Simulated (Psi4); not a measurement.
**Single-point calculation, with input and output: C2H6Al**

The run: single-point calculation of C2H6Al, multiplicity 2. Method and program: PBE/def2-TZVP, UKS (Psi4 1.11).

The geometry comes from this level: PBE0-D4/def2-TZVP.

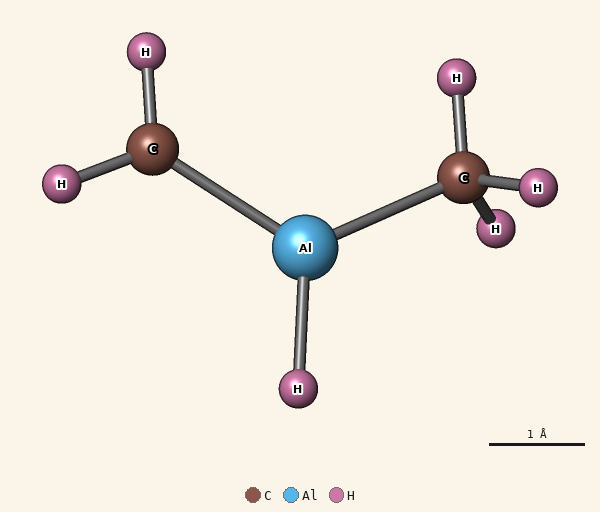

*The structure as given in the input (ball-and-stick view, seen at a tilt). Sticks mark near contacts.*

Bond lengths as drawn: Al–C 1.93 to 1.95 Å, Al–H 1.59 Å and C–H 1.09 to 1.10 Å.

**Input (calc.py)**
```python
import psi4

psi4.set_memory('1600 MB')
psi4.set_num_threads(1)
psi4.set_output_file('c2h6al.out', False)

mol = psi4.geometry("""
0 2
C     -1.001700     0.881800    -1.329500
Al     0.228900     0.665000     0.139600
C      0.616200    -1.098800     0.880100
H     -1.528100     0.061200    -1.816400
H     -1.257300     1.842300    -1.775500
H      0.918900     1.966700     0.740100
H      0.137400    -1.910400     0.327000
H      1.694000    -1.291300     0.896200
H      0.280100    -1.162700     1.921100
symmetry c1
""")

options = {'basis': 'def2-TZVP', 'reference': 'uks', 'scf_type': 'df', 'scf_initial_accelerator': 'none'}
psi4.set_options(options)

e, wfn = psi4.energy("pbe", return_wfn=True)
print(f'total energy {e:.8f} hartree = {e * 27.211386:.5f} eV')
```

Hardware: 1 thread of Intel Xeon @ 2.90GHz (Ice Lake), 192 GiB of memory available, shared host.

Launch command:
```bash
python calc.py
```

**Output**
```
Psi4 1.11 release

   => Loading Basis Set <=

    Name: DEF2-TZVP
    Role: ORBITAL
    Keyword: BASIS

         ---------------------------------------------------------
                                   SCF
                              UKS Reference
                        1 Threads,   1525 MiB Core
         ---------------------------------------------------------

  ==> Geometry <==

    Molecular point group: c1
    Full point group: C1

    Geometry (in Angstrom), charge = 0, multiplicity = 2:

       Center              X                  Y                   Z               Mass
    ------------   -----------------  -----------------  -----------------  -----------------
         C           -1.033210414227     0.621567678861    -1.306153977177    12.000000000000
         AL           0.197389585773     0.404767678861     0.162946022823    26.981538530000
         C            0.584689585773    -1.359032321139     0.903446022823    12.000000000000
         H           -1.559610414227    -0.199032321139    -1.793053977177     1.007825032230
         H           -1.288810414227     1.582067678861    -1.752153977177     1.007825032230
         H            0.887389585773     1.706467678861     0.763446022823     1.007825032230
         H            0.105889585773    -2.170632321139     0.350346022823     1.007825032230
         H            1.662489585773    -1.551532321139     0.919546022823     1.007825032230
         H            0.248589585773    -1.422932321139     1.944446022823     1.007825032230

  Running in c1 symmetry.

  Rotational constants: A =      0.75163  B =      0.18033  C =      0.14942 [cm^-1]
  Rotational constants: A =  22533.36260  B =   5406.09455  C =   4479.46150 [MHz]
  Nuclear repulsion =   89.004141447042912

  Charge       = 0
  Multiplicity = 2
  Electrons    = 31
  Nalpha       = 16
  Nbeta        = 15

  ==> Algorithm <==

  SCF Algorithm Type is DF.
  DIIS enabled.
  MOM disabled.
  Fractional occupation disabled.
  Guess Type is SAD.
  Energy threshold   = 1.00e-06
  Density threshold  = 1.00e-06
  Integral threshold = 1.00e-12

  ==> Primary Basis <==

  Basis Set: DEF2-TZVP
    Blend: DEF2-TZVP
    Number of shells: 59
    Number of basis functions: 135
    Number of Cartesian functions: 150
    Spherical Harmonics?: true
    Max angular momentum: 3

  ==> DFT Potential <==

   => LibXC <=

    Version 7.1.2

   => Composite Functional: PBE <=

    PBE GGA Exchange-Correlation Functional

    Deriv               =              1
    GGA                 =           TRUE
    Meta                =          FALSE

    Exchange Hybrid     =          FALSE
    MP2 Hybrid          =          FALSE

   => Exchange Functionals <=

    1.0000     XC_GGA_X_PBE

   => Correlation Functionals <=

    1.0000     XC_GGA_C_PBE

   => LibXC Density Thresholds  <==

    XC_GGA_C_PBE:  1.00E-12
    XC_GGA_X_PBE:  1.00E-15

   => Molecular Quadrature <=

    Radial Scheme          =       TREUTLER
    Pruning Scheme         =           NONE
    Nuclear Scheme         =       TREUTLER

    Blocking Scheme        =         OCTREE
    BS radius alpha        =              1
    Pruning alpha          =              1
    Radial Points          =             75
    Spherical Points       =            302
    Total Points           =         195807
    Total Blocks           =           1500
    Max Points             =            256
    Max Functions          =            133
    Weights Tolerance      =       1.00E-15

   => Loading Basis Set <=

    Name: (DEF2-TZVP AUX)
    Role: JKFIT
    Keyword: DF_BASIS_SCF

  ==> Integral Setup <==

  DFHelper Memory: AOs need 0.056 GiB; user supplied 0.537 GiB.
  SCF_SUBTYPE=INCORE selected. In-core MEM_DF algorithm will be used.
  Using in-core AOs.

  ==> MemDFJK: Density-Fitted J/K Matrices <==

    J tasked:                   Yes
    K tasked:                    No
    wK tasked:                   No
    Memory [MiB]:               550
    Algorithm:                 Core
    Schwarz Cutoff:           1E-12
    Mask sparsity (%):       1.7339
    Fitting Condition:        1E-10

   => Auxiliary Basis Set <=

  Basis Set: (DEF2-TZVP AUX)
    Blend: DEF2-UNIVERSAL-JKFIT
    Number of shells: 124
    Number of basis functions: 386
    Number of Cartesian functions: 453
    Spherical Harmonics?: true
    Max angular momentum: 4

  Cached 100.0% of DFT collocation blocks in 0.580 [GiB].

  Minimum eigenvalue in the overlap matrix is 1.5963533157E-03.
  Reciprocal condition number of the overlap matrix is 2.2731020308E-04.
    Using symmetric orthogonalization.

  ==> Pre-Iterations <==

  SCF Guess: Superposition of Atomic Densities via on-the-fly atomic UHF (no occupation information).

   -------------------------
    Irrep   Nso     Nmo
   -------------------------
     A        135     135
   -------------------------
    Total     135     135
   -------------------------

  ==> Iterations <==

                           Total Energy        Delta E     RMS |[F,P]|

   @DF-UKS iter SAD:  -321.15470209620167   -3.21155e+02   0.00000e+00
   @DF-UKS iter   1:  -321.31323588299784   -1.58534e-01   8.44771e-03 DIIS
   @DF-UKS iter   2:  -320.06836029716675    1.24488e+00   1.12932e-02 DIIS
   @DF-UKS iter   3:  -321.91759335731916   -1.84923e+00   1.92967e-03 DIIS
   @DF-UKS iter   4:  -321.96065704043468   -4.30637e-02   5.80641e-04 DIIS
   @DF-UKS iter   5:  -321.96427931701760   -3.62228e-03   2.44719e-04 DIIS
   @DF-UKS iter   6:  -321.96479030412053   -5.10987e-04   9.24284e-05 DIIS
   @DF-UKS iter   7:  -321.96488346645708   -9.31623e-05   1.99828e-05 DIIS
   @DF-UKS iter   8:  -321.96488807602509   -4.60957e-06   3.26462e-06 DIIS
   @DF-UKS iter   9:  -321.96488821778092   -1.41756e-07   7.17510e-07 DIIS
  Energy and wave function converged.

  ==> Post-Iterations <==

   Electrons on quadrature grid:
      Nalpha   =   16.0000031870 ; deviation = 3.187e-06
      Nbeta    =   15.0000009827 ; deviation = 9.827e-07
      Ntotal   =   31.0000041696 ; deviation = 4.170e-06

   @Spin Contamination Metric:   3.098696770E-03
   @S^2 Expected:                7.500000000E-01
   @S^2 Observed:                7.530986968E-01
   @S   Expected:                5.000000000E-01
   @S   Observed:                5.000000000E-01

    Orbital Energies [Eh]
    ---------------------

    Alpha Occupied:

       1A    -55.342715     2A     -9.893444     3A     -9.852328
       4A     -3.905249     5A     -2.514244     6A     -2.503876
       7A     -2.503116     8A     -0.611263     9A     -0.599749
      10A     -0.367952    11A     -0.354582    12A     -0.346746
      13A     -0.346519    14A     -0.264851    15A     -0.243282
      16A     -0.214989

    Alpha Virtual:

      17A     -0.045408    18A     -0.006961    19A      0.018873
      20A      0.058992    21A      0.070989    22A      0.082302
      23A      0.087395    24A      0.091138    25A      0.116196
      26A      0.135339    27A      0.148994    28A      0.177777
      29A      0.187505    30A      0.195772    31A      0.198533
      32A      0.214432    33A      0.225565    34A      0.244371
      35A      0.254324    36A      0.267177    37A      0.306649
      38A      0.338554    39A      0.355059    40A      0.393980
      41A      0.404531    42A      0.419168    43A      0.423535
      44A      0.439805    45A      0.454729    46A      0.476932
      47A      0.534134    48A      0.542054    49A      0.587904
      50A      0.659533    51A      0.671985    52A      0.717547
      53A      0.727244    54A      0.750913    55A      0.756935
      56A      0.773851    57A      0.788667    58A      0.802017
      59A      0.855782    60A      0.869169    61A      0.909620
      62A      0.952172    63A      0.968175    64A      1.020193
      65A      1.035823    66A      1.059734    67A      1.098899
      68A      1.110243    69A      1.143337    70A      1.182606
      71A      1.402738    72A      1.428285    73A      1.444423
      74A      1.484812    75A      1.508911    76A      1.515697
      77A      1.527395    78A      1.716292    79A      1.727105
      80A      1.769728    81A      1.785009    82A      1.796955
      83A      1.817327    84A      1.849045    85A      1.853248
      86A      1.961017    87A      1.976741    88A      2.004734
      89A      2.015808    90A      2.065271    91A      2.122399
      92A      2.180555    93A      2.233380    94A      2.290291
      95A      2.318626    96A      2.337813    97A      2.365483
      98A      2.465117    99A      2.494201   100A      2.512031
     101A      2.543892   102A      2.563759   103A      2.678156
     104A      2.724860   105A      2.729568   106A      2.817342
     107A      2.895261   108A      2.938164   109A      3.011246
     110A      3.044169   111A      3.080378   112A      3.117005
     113A      3.123039   114A      3.149013   115A      3.182128
     116A      3.205129   117A      3.250140   118A      3.263688
     119A      3.304939   120A      3.376134   121A      3.397182
     122A      3.460874   123A      3.480101   124A      3.521074
     125A      4.094989   126A      4.158160   127A      4.167618
     128A      4.213975   129A      4.262729   130A      7.872141
     131A      9.052872   132A      9.246248   133A      9.449112
     134A     21.693329   135A     21.921915

    Beta Occupied:

       1A    -55.342543     2A     -9.882061     3A     -9.852378
       4A     -3.904962     5A     -2.513326     6A     -2.503828
       7A     -2.503035     8A     -0.609517     9A     -0.570686
      10A     -0.360445    11A     -0.348459    12A     -0.346194
      13A     -0.345737    14A     -0.255829    15A     -0.243117

    Beta Virtual:

      16A     -0.142842    17A     -0.024781    18A      0.000099
      19A      0.024302    20A      0.063615    21A      0.073056
      22A      0.084290    23A      0.090571    24A      0.092991
      25A      0.120952    26A      0.141654    27A      0.154300
      28A      0.187788    29A      0.198129    30A      0.204534
      31A      0.210390    32A      0.219167    33A      0.230155
      34A      0.256670    35A      0.270205    36A      0.283251
      37A      0.315766    38A      0.345156    39A      0.366496
      40A      0.396692    41A      0.410092    42A      0.424403
      43A      0.425121    44A      0.445396    45A      0.469005
      46A      0.484383    47A      0.539111    48A      0.567058
      49A      0.589734    50A      0.676532    51A      0.681471
      52A      0.727338    53A      0.732944    54A      0.755820
      55A      0.767061    56A      0.777028    57A      0.803173
      58A      0.813599    59A      0.859990    60A      0.878526
      61A      0.917710    62A      0.961699    63A      0.974946
      64A      1.032633    65A      1.052583    66A      1.065101
      67A      1.114953    68A      1.117964    69A      1.157183
      70A      1.193127    71A      1.425546    72A      1.444179
      73A      1.470739    74A      1.506511    75A      1.515082
      76A      1.521858    77A      1.533058    78A      1.722418
      79A      1.733175    80A      1.785045    81A      1.792670
      82A      1.806904    83A      1.819132    84A      1.859931
      85A      1.865702    86A      1.965203    87A      1.982004
      88A      2.007044    89A      2.017659    90A      2.072338
      91A      2.129854    92A      2.188047    93A      2.237578
      94A      2.299676    95A      2.319679    96A      2.349361
      97A      2.368845    98A      2.468572    99A      2.497265
     100A      2.512335   101A      2.544387   102A      2.576774
     103A      2.705457   104A      2.731405   105A      2.774817
     106A      2.822444   107A      2.962510   108A      2.978587
     109A      3.049152   110A      3.077036   111A      3.081538
     112A      3.120728   113A      3.164685   114A      3.183109
     115A      3.198889   116A      3.218102   117A      3.259591
     118A      3.279017   119A      3.315091   120A      3.400371
     121A      3.419308   122A      3.463482   123A      3.480523
     124A      3.523717   125A      4.112119   126A      4.158606
     127A      4.167984   128A      4.236432   129A      4.263480
     130A      7.874050   131A      9.054464   132A      9.246415
     133A      9.449362   134A     21.709169   135A     21.921922

    Final Occupation by Irrep:
              A
    DOCC [    15 ]
    SOCC [     1 ]
    NA   [    16 ]
    NB   [    15 ]

  @DF-UKS Final Energy:  -321.96488821778092

   => Energetics <=

    Nuclear Repulsion Energy =             89.0041414470429118
    One-Electron Energy =                -620.0994054175911288
    Two-Electron Energy =                 240.5812553333252595
    DFT Exchange-Correlation Energy =     -31.4508795805579702
    Empirical Dispersion Energy =           0.0000000000000000
    VV10 Nonlocal Energy =                  0.0000000000000000
    Total Energy =                       -321.9648882177809242

  UHF NO Occupations:
  HONO-2 :   14  A 1.9997899
  HONO-1 :   15  A 1.9989070
  HONO-0 :   16  A 1.0000000
  LUNO+0 :   17  A 0.0010930
  LUNO+1 :   18  A 0.0002101
  LUNO+2 :   19  A 0.0001909
  LUNO+3 :   20  A 0.0000473

Computation Completed

Properties will be evaluated at   0.000000,   0.000000,   0.000000 [a0]

Properties computed using the SCF density matrix

 Multipole Moments:

 ------------------------------------------------------------------------------------
     Multipole            Electronic (a.u.)      Nuclear  (a.u.)        Total (a.u.)
 ------------------------------------------------------------------------------------

 L = 1.  Multiply by 2.5417464519 to convert [e a0] to [Debye]
 Dipole X            :         -0.0440398           -0.1306232           -0.1746630
 Dipole Y            :          2.0842404           -2.3024460           -0.2182056
 Dipole Z            :         -0.4229301            0.2544076           -0.1685225
 Magnitude           :                                                    0.3263751

 ------------------------------------------------------------------------------------

	total time  =         12 seconds =       0.20 minutes
```

**Standard output**
```
total energy -321.96488822 hartree = -8761.11085 eV
```

**Summary**

| quantity | value |
| --- | --- |
| outcome | converged |
| total energy | −321.964888 hartree |
| basis functions | 135 |
| ⟨S²⟩ | 0.753 |
| dipole moment | 0.83 D |
| wall time | 15 s |
| peak memory | 0.84 GiB |
